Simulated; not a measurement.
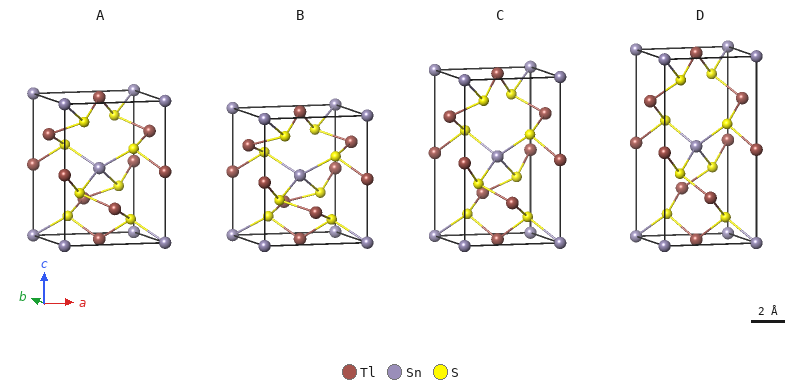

4 geometries from one relaxation of solid Tl$_{2}$SnS$_{4}$ (built on the Al2ZnS4-82 type type), in shuffled order. The picture is a ball-and-stick view of the conventional cell (2 times the calculation's cell), seen slightly off an axis. Lengths and directions refer to the drawn axes.

Method: DFT, PBEsol, plane waves, PAW. Set-up: plane-wave cutoff 420 eV; k-point mesh 6 × 6 × 6; occupations fermi dirac; smearing width 0.03 eV; no spin polarisation; cell and atoms relaxed; force threshold 0.01 eV/Å; at most 120 steps.

Put them in the order of the run, from the start to the converged end.

D, C, A, B. They are steps 0, 4, 7, 15, at +0.317 eV per cell of the calculation, +0.169 eV per cell of the calculation, +65.4 meV per cell of the calculation relative to the last. After 12 accepted moves (15 points after the start) the energy has fallen by 0.317 eV per cell of the calculation. The largest force component goes from 0.17 to 0.0011 eV/Å. Pressure: 1.81 GPa at the start and 0.01 GPa at the end. The line search rejected the trial step at point 9 of the run. At 2 points the geometry stayed and the basis and grid were re-selected for the new cell (energy shift of 7.7 meV per cell of the calculation at most each time). The largest moves relative to the cell, 0.33 Å, are those of S atoms. Tl and Sn stay in place. The volume changes by −14.9 %, with a = b 5.974 → 6.679 Å (+11.8 %), c 11.662 → 7.937 Å (−31.9 %). Some distances before and after: S–Sn 2.640 → 2.867 Å, S–Tl 2.539 → 2.550 Å. Among the angles between lasting bonds that change: S–Tl–S 112.5° → 149.6°, Tl–S–Sn 107.4° → 91.4°, S–Sn–S 110.5° → 125.4°. The space group stays I-4 (No. 82). The run took 4.5 min on 4 threads of Intel(R) Xeon(R) Processor @ 2.50GHz (Skylake/Cascade Lake) (shared host), peak memory 0.71 GiB.
